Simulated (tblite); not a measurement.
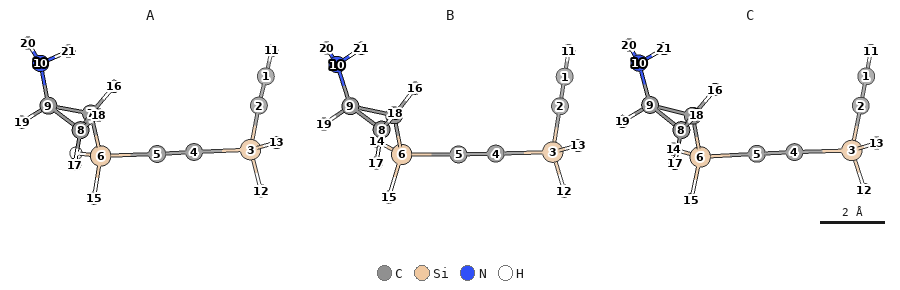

3 geometries from one relaxation of C7H11NSi2, in shuffled order. A ball-and-stick model, seen at a tilt.

These are results of tblite 0.8.0, GFN2-xTB geometry optimisation, gas phase, not measurements. 

Question: Order the frames from highest to lowest energy.

Answer: A, C, B. They are steps 0, 20, 94, at +0.413 eV, +0.021 eV relative to the last. After 94 geometry steps the energy has fallen by 0.413 eV. H14 moves most after the best rigid fit: 0.38 Å. Largest moves by element: H 0.38 Å, N 0.17 Å, C 0.16 Å, Si 0.11 Å. Near-neighbour distances that change, for instance: C9–N10 1.477 → 1.431 Å, C7–H16 1.129 → 1.087 Å, N10–H20 1.054 → 1.015 Å, C2–Si3 1.820 → 1.852 Å. Among the angles between lasting bonds that change: C8–C9–N10 111.3° → 120.1°, Si6–C7–C8 113.5° → 121.3°, N10–C9–H19 117.7° → 110.9°. The run took 0.84 s on 1 thread of Arm Neoverse V2, on a shared host.
